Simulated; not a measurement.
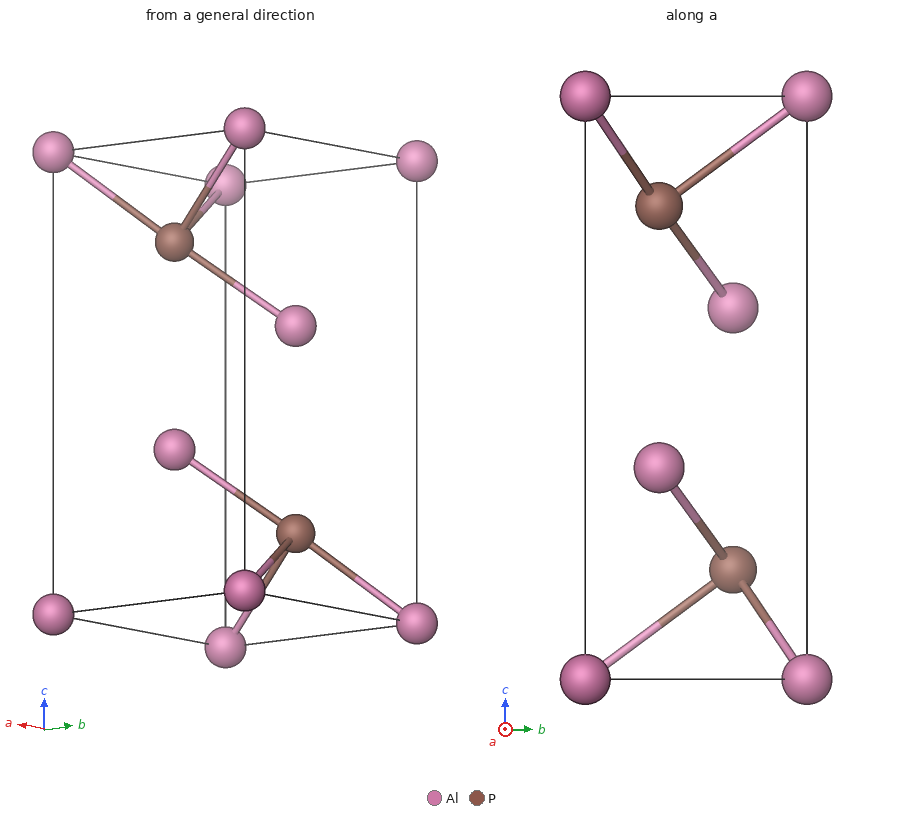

An orthographic ball-and-stick view of the structure, from a general direction and along the a axis. Thin lines show the conventional unit cell, with boundary atoms drawn in all their periodic places.

Cell constants: a = 3.54 Å, b = 3.54 Å, c = 8.06 Å, α = 90.00°, β = 90.00°, γ = 120.00°.

A stick is drawn for Al–P up to 2.96 Å (cut-off distances).

> What is the formula unit?

Al3P2. The cell holds 3 Al, 2 P, counting shared atoms by their share.

> Identify the space group.

P-3m1 (No. 164), with Al on 1a, Al on 2d and P on 2d.

> In how many dimensions do the bonds extend?

The contacts within bonding distance build Al3P2 layers parallel to (001).

The cell started as a textbook structure type filled with these elements (whether it is the usual form wasn't checked). Relaxation method: DFT PBE, scalar-relativistic, plane waves, PAW.

Time and hardware: the PBE cell relaxation behind this (5 atoms in its input) took 83 s on one thread of Intel Xeon 6975P-C (Granite Rapids), with a peak memory of 0.49 GiB. The host was shared with other jobs. The program was a development build.
